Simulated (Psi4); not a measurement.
**MoO3 (molybdenum trioxide) at TPSS/def2-SVPD (core potential)**

Aim: the vertical singlet–triplet gap of MoO3 (molybdenum trioxide) at TPSS/def2-SVPD (core potential), from 2 runs. 

The calculation is run with Psi4 1.11.

12 further runs of the same task are left out: 12 that didn't finish.

### Step 1. The structure to begin with

MoO3 has 4 atoms, charge 0, and is taken as a singlet. As SMILES, `[O]=[Mo](=[O])=[O]`. Geometry: relaxed at PBE0-D4/def2-TZVP.

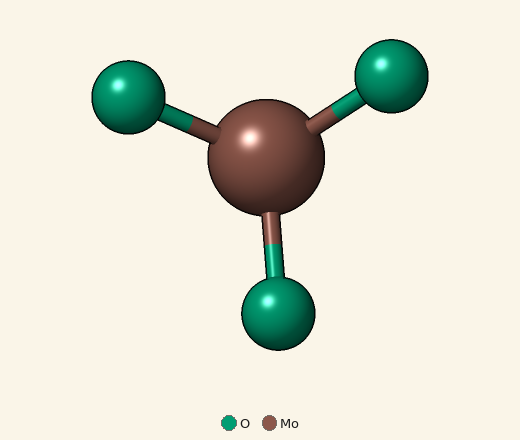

Viewed from a chosen angle; oxygen teal, molybdenum brown.

### Step 2. Energy and forces at TPSS/def2-SVPD (core potential)

job.dat reads:

```
memory 1600 mb

molecule {
  0 1
  O
  Mo 1 r2
  O 2 r3 1 a3
  O 2 r4 1 a4 3 d4

  r2 = 1.692151
  r3 = 1.692167
  a3 = 110.29086
  r4 = 1.69207
  a4 = 110.28925
  d4 = -122.06303
  symmetry c1
  no_reorient
  no_com
}

set {
  puream               true
  e_convergence        1e-09
  d_convergence        1e-08
  scf_type             pk
  dft_radial_points    99
  dft_spherical_points 590
}

e_tot, wfn = gradient('tpss/def2-SVPD', return_wfn=True)
oeprop(wfn, 'QUADRUPOLE', 'WIBERG_LOWDIN_INDICES', 'MULLIKEN_CHARGES', title='TPSS')
```

Started as:

```
$ psi4 -n 1 job.dat job.out
```

job.out:

```text
Psi4 1.11 release

gradient() will perform analytic gradient computation.

   => Loading Basis Set <=

    Name: DEF2-SVPD
    Role: ORBITAL
    Keyword: BASIS

    !!!  WARNING: ECP capability is in beta. Please check occupations closely.  !!!

         ---------------------------------------------------------
                                   SCF
                              RKS Reference
                        1 Threads,   1525 MiB Core
         ---------------------------------------------------------

  ==> Geometry <==

    Molecular point group: c1
    Full point group: C1

    Geometry (in Angstrom), charge = 0, multiplicity = 1:

       Center              X                  Y                   Z               Mass
    ------------   -----------------  -----------------  -----------------  -----------------
         O            0.147461080161     0.081641179731    -1.635294560730    15.994914619570
         MO           0.147461080161     0.081641179731     0.056856439270    97.905404820000
         O            0.147461080161    -1.505517156601     0.643676319046    15.994914619570
         O           -1.197536340624     0.924147598092     0.643598084292    15.994914619570

  Running in c1 symmetry.

  Rotational constants: A =      0.23711  B =      0.23709  C =      0.13665 [cm^-1]
  Rotational constants: A =   7108.42557  B =   7107.84012  C =   4096.79926 [MHz]
  Nuclear repulsion =  141.662141978106575

  Charge       = 0
  Multiplicity = 1
  Electrons    = 38
  Nalpha       = 19
  Nbeta        = 19

  ==> Algorithm <==

  SCF Algorithm Type is PK.
  DIIS enabled.
  MOM disabled.
  Fractional occupation disabled.
  Guess Type is SAD.
  Energy threshold   = 1.00e-09
  Density threshold  = 1.00e-08
  Integral threshold = 1.00e-12

  ==> Primary Basis <==

  Basis Set: DEF2-SVPD
    Blend: DEF2-SVPD
    Number of shells: 39
    Number of basis functions: 103
    Number of Cartesian functions: 114
    Spherical Harmonics?: true
    Max angular momentum: 3

  Core potential: DEF2-SVPD
    Number of shells: 4
    Number of ECP primitives: 14
    Number of ECP core electrons: 28
    Max angular momentum: 3

  ==> DFT Potential <==

   => LibXC <=

    Version 7.1.2

   => Composite Functional: TPSS <=

    TPSS Meta-GGA XC Functional

    Deriv               =              1
    GGA                 =           TRUE
    Meta                =           TRUE

    Exchange Hybrid     =          FALSE
    MP2 Hybrid          =          FALSE

   => Exchange Functionals <=

    1.0000   XC_MGGA_X_TPSS

   => Correlation Functionals <=

    1.0000   XC_MGGA_C_TPSS

   => LibXC Density Thresholds  <==

    XC_MGGA_C_TPSS:  1.00E-15
    XC_MGGA_X_TPSS:  1.00E-15

   => Molecular Quadrature <=

    Radial Scheme          =       TREUTLER
    Pruning Scheme         =           NONE
    Nuclear Scheme         =       TREUTLER

    Blocking Scheme        =         OCTREE
    BS radius alpha        =              1
    Pruning alpha          =              1
    Radial Points          =             99
    Spherical Points       =            590
    Total Points           =         225738
    Total Blocks           =           1735
    Max Points             =            256
    Max Functions          =            102
    Weights Tolerance      =       1.00E-15

  ==> Integral Setup <==

  Using in-core PK algorithm.
   Calculation information:
      Number of atoms:                   4
      Number of AO shells:              39
      Number of primitives:             65
      Number of atomic orbitals:       114
      Number of basis functions:       103

      Integral cutoff                 1.00e-12
      Number of threads:                 1

  Performing in-core PK
  Using 28692092 doubles for integral storage.
  We computed 296129 shell quartets total.
  Whereas there are 304590 unique shell quartets.

  ==> DiskJK: Disk-Based J/K Matrices <==

    J tasked:                  Yes
    K tasked:                   No
    wK tasked:                  No
    Memory [MiB]:              858
    Schwarz Cutoff:          1E-12

  Cached 16.7% of DFT collocation blocks in 0.239 [GiB].

  Minimum eigenvalue in the overlap matrix is 9.1737167372E-04.
  Reciprocal condition number of the overlap matrix is 1.4170539043E-04.
    Using symmetric orthogonalization.

  ==> Pre-Iterations <==

  SCF Guess: Superposition of Atomic Densities via on-the-fly atomic UHF (no occupation information).

   -------------------------
    Irrep   Nso     Nmo
   -------------------------
     A        103     103
   -------------------------
    Total     103     103
   -------------------------

  ==> Iterations <==

                        Total Energy        Delta E     RMS |[F,P]|

   @RKS iter SAD:  -292.95916725089700   -2.92959e+02   0.00000e+00
   @RKS iter   1:  -292.19956652548797    7.59601e-01   1.88155e-02 ADIIS/DIIS
   @RKS iter   2:  -274.99846417998657    1.72011e+01   5.11539e-02 ADIIS/DIIS
   @RKS iter   3:  -293.19698822654050   -1.81985e+01   1.27311e-02 ADIIS/DIIS
   @RKS iter   4:  -293.71192856106109   -5.14940e-01   5.10241e-03 ADIIS/DIIS
   @RKS iter   5:  -293.59630075132173    1.15628e-01   7.29320e-03 ADIIS/DIIS
   @RKS iter   6:  -293.80542751971137   -2.09127e-01   1.86851e-03 ADIIS/DIIS
   @RKS iter   7:  -293.80609563959314   -6.68120e-04   1.69341e-03 ADIIS/DIIS
   @RKS iter   8:  -293.81868191124431   -1.25863e-02   2.77064e-04 ADIIS/DIIS
   @RKS iter   9:  -293.81898739452788   -3.05483e-04   9.31819e-05 DIIS
   @RKS iter  10:  -293.81902817666111   -4.07821e-05   7.94274e-06 DIIS
   @RKS iter  11:  -293.81902847297198   -2.96311e-07   9.27623e-07 DIIS
   @RKS iter  12:  -293.81902847642419   -3.45221e-09   2.21707e-07 DIIS
   @RKS iter  13:  -293.81902847660416   -1.79966e-10   6.23495e-08 DIIS
   @RKS iter  14:  -293.81902847662144   -1.72804e-11   5.00772e-09 DIIS
  Energy and wave function converged.

  ==> Post-Iterations <==

   Electrons on quadrature grid:
      Ntotal   =   38.0000002497 ; deviation = 2.497e-07

    Orbital Energies [Eh]
    ---------------------

    Doubly Occupied:

       1A    -18.926411     2A    -18.926399     3A    -18.926376
       4A     -2.579805     5A     -1.617736     6A     -1.617724
       7A     -1.611510     8A     -0.860436     9A     -0.845385
      10A     -0.845370    11A     -0.401012    12A     -0.401006
      13A     -0.379887    14A     -0.379868    15A     -0.374762
      16A     -0.308510    17A     -0.289533    18A     -0.289532
      19A     -0.281341

    Virtual:

      20A     -0.196204    21A     -0.118044    22A     -0.118039
      23A     -0.036037    24A     -0.014695    25A     -0.014690
      26A      0.024666    27A      0.027728    28A      0.027730
      29A      0.080978    30A      0.118309    31A      0.118310
      32A      0.129601    33A      0.130625    34A      0.130627
      35A      0.150971    36A      0.198426    37A      0.204032
      38A      0.204036    39A      0.211636    40A      0.211637
      41A      0.218846    42A      0.253925    43A      0.253928
      44A      0.318079    45A      0.338376    46A      0.379519
      47A      0.379520    48A      0.427116    49A      0.427119
      50A      0.453701    51A      0.463065    52A      0.502622
      53A      0.524969    54A      0.524975    55A      0.550363
      56A      0.550365    57A      0.560752    58A      0.560756
      59A      0.620500    60A      0.647411    61A      0.647413
      62A      0.654894    63A      0.654895    64A      0.665086
      65A      0.700883    66A      0.782503    67A      0.782511
      68A      1.075918    69A      1.081472    70A      1.081483
      71A      1.232371    72A      1.283940    73A      1.295369
      74A      1.295374    75A      1.426202    76A      1.436374
      77A      1.436389    78A      1.468672    79A      1.468690
      80A      1.485273    81A      1.485284    82A      1.504260
      83A      1.517204    84A      1.573188    85A      1.769263
      86A      1.769271    87A      1.980878    88A      2.734488
      89A      2.754064    90A      2.754081    91A      2.762765
      92A      2.762784    93A      2.773405    94A      2.800365
      95A      2.800366    96A      2.801780    97A      2.883123
      98A      2.883135    99A      2.957177   100A      2.991567
     101A      2.991568   102A      3.384085   103A     39.699009

    Final Occupation by Irrep:
              A
    DOCC [    19 ]
    NA   [    19 ]
    NB   [    19 ]

  @RKS Final Energy:  -293.81902847662144

   => Energetics <=

    Nuclear Repulsion Energy =            141.6621419781065754
    One-Electron Energy =                -708.2981567779903571
    Two-Electron Energy =                 306.3599191165455977
    DFT Exchange-Correlation Energy =     -33.5429327932832493
    Empirical Dispersion Energy =           0.0000000000000000
    VV10 Nonlocal Energy =                  0.0000000000000000
    Total Energy =                       -293.8190284766214404

Computation Completed

Properties will be evaluated at   0.000000,   0.000000,   0.000000 [a0]

Properties computed using the SCF density matrix

 Multipole Moments:

 ------------------------------------------------------------------------------------
     Multipole            Electronic (a.u.)      Nuclear  (a.u.)        Total (a.u.)
 ------------------------------------------------------------------------------------

 L = 1.  Multiply by 2.5417464519 to convert [e a0] to [Debye]
 Dipole X            :         11.3030440           -9.7442940            1.5587500
 Dipole Y            :          6.2580426           -5.3948856            0.8631570
 Dipole Z            :          4.3581882           -3.7570989            0.6010893
 Magnitude           :                                                    1.8804388

 ------------------------------------------------------------------------------------

	total time  =         47 seconds =       0.78 minutes

         ------------------------------------------------------------
                                   SCF GRAD
         ------------------------------------------------------------

  ==> Geometry <==

    Molecular point group: c1
    Full point group: C1

    Geometry (in Angstrom), charge = 0, multiplicity = 1:

       Center              X                  Y                   Z               Mass
    ------------   -----------------  -----------------  -----------------  -----------------
         O            0.147461080161     0.081641179731    -1.635294560730    15.994914619570
         MO           0.147461080161     0.081641179731     0.056856439270    97.905404820000
         O            0.147461080161    -1.505517156601     0.643676319046    15.994914619570
         O           -1.197536340624     0.924147598092     0.643598084292    15.994914619570

  Nuclear repulsion =  141.662141978106575

  ==> Basis Set <==

  Basis Set: DEF2-SVPD
    Blend: DEF2-SVPD
    Number of shells: 39
    Number of basis functions: 103
    Number of Cartesian functions: 114
    Spherical Harmonics?: true
    Max angular momentum: 3

  Core potential: DEF2-SVPD
    Number of shells: 4
    Number of ECP primitives: 14
    Number of ECP core electrons: 28
    Max angular momentum: 3

  ==> DirectJKGrad: Integral-Direct SCF Gradients <==

    Gradient:                    1
    J tasked:                  Yes
    K tasked:                   No
    wK tasked:                  No
    Integrals threads:           1
    Schwarz Cutoff:          1E-12

  ==> DFT Potential <==

   => LibXC <=

    Version 7.1.2

   => Composite Functional: TPSS <=

    TPSS Meta-GGA XC Functional

    Deriv               =              1
    GGA                 =           TRUE
    Meta                =           TRUE

    Exchange Hybrid     =          FALSE
    MP2 Hybrid          =          FALSE

   => Exchange Functionals <=

    1.0000   XC_MGGA_X_TPSS

   => Correlation Functionals <=

    1.0000   XC_MGGA_C_TPSS

   => LibXC Density Thresholds  <==

    XC_MGGA_C_TPSS:  1.00E-15
    XC_MGGA_X_TPSS:  1.00E-15

   => Molecular Quadrature <=

    Radial Scheme          =       TREUTLER
    Pruning Scheme         =           NONE
    Nuclear Scheme         =       TREUTLER

    Blocking Scheme        =         OCTREE
    BS radius alpha        =              1
    Pruning alpha          =              1
    Radial Points          =             99
    Spherical Points       =            590
    Total Points           =         225738
    Total Blocks           =           1735
    Max Points             =            256
    Max Functions          =            102
    Weights Tolerance      =       1.00E-15

  -Total Gradient:
     Atom            X                  Y                   Z
    ------   -----------------  -----------------  -----------------
       1        0.002238581446     0.001285720841     0.029703262155
       2       -0.029677399277    -0.016341304224    -0.011397786224
       3        0.002222336562     0.028320614416    -0.009174246986
       4        0.025195120453    -0.013201118011    -0.009190796065

	total time  =         12 seconds =       0.20 minutes

Properties will be evaluated at   0.000000,   0.000000,   0.000000 [a0]

Properties computed using the TPSS density matrix

 Multipole Moments:

 ------------------------------------------------------------------------------------
     Multipole            Electronic (a.u.)      Nuclear  (a.u.)        Total (a.u.)
 ------------------------------------------------------------------------------------

 L = 1.  Multiply by 2.5417464519 to convert [e a0] to [Debye]
 Dipole X            :         11.3030440           -9.7442940            1.5587500
 Dipole Y            :          6.2580426           -5.3948856            0.8631570
 Dipole Z            :          4.3581882           -3.7570989            0.6010893
 Magnitude           :                                                    1.8804388

 L = 2.  Multiply by 1.3450342976 to convert [e a0^2] to [Debye ang]
 Quadrupole XX       :        -69.5439912           43.2994803          -26.2445109
 Quadrupole XY       :         40.1459057          -37.0133314            3.1325743
 Quadrupole XZ       :         27.9585357          -25.7769457            2.1815900
 Quadrupole YY       :       -119.8450819           89.6754435          -30.1696384
 Quadrupole YZ       :         15.4830373          -14.2748402            1.2081970
 Quadrupole ZZ       :       -131.2921816          100.2293092          -31.0628724
 Traceless XX        :         37.3497604          -34.4352640            2.9144964
 Traceless YY        :        -12.9513303           11.9406991           -1.0106312
 Traceless ZZ        :        -24.3984301           22.4945649           -1.9038652

 ------------------------------------------------------------------------------------
  Mulliken Charges: (a.u.)
   Center  Symbol    Alpha    Beta     Spin     Total
       1     O     4.34885  4.34885  0.00000 -0.69770
       2    MO     5.95348  5.95348  0.00000  2.09304
       3     O     4.34885  4.34885  0.00000 -0.69771
       4     O     4.34881  4.34881  0.00000 -0.69763

   Total alpha = 19.00000, Total beta = 19.00000, Total charge =  0.00000

  Wiberg Bond Indices using Orthogonal Lowdin Orbitals:

  Irrep: 1 Size: 4 x 4

                 1                   2                   3                   4

    1     0.00000000000000     2.74898945198175     0.31334846228032     0.31336138423663
    2     2.74898945198175     0.00000000000000     2.74895523008076     2.74917370048242
    3     0.31334846228032     2.74895523008076     0.00000000000000     0.31335908649601
    4     0.31336138423663     2.74917370048242     0.31335908649601     0.00000000000000

  Atomic Valences:

 #  #
 Irrep: 1
      1:    3.375699298498700
      2:    8.247118382544933
      3:    3.375662778857091
      4:    3.375894171215065

    Psi4 run time: 0:00:59.38
```

Wall time 61 s (1 thread of AMD EPYC 7R43 (Zen 3), shared host); peak memory 0.67 GiB.

(Part 1 of 2 ends here.)
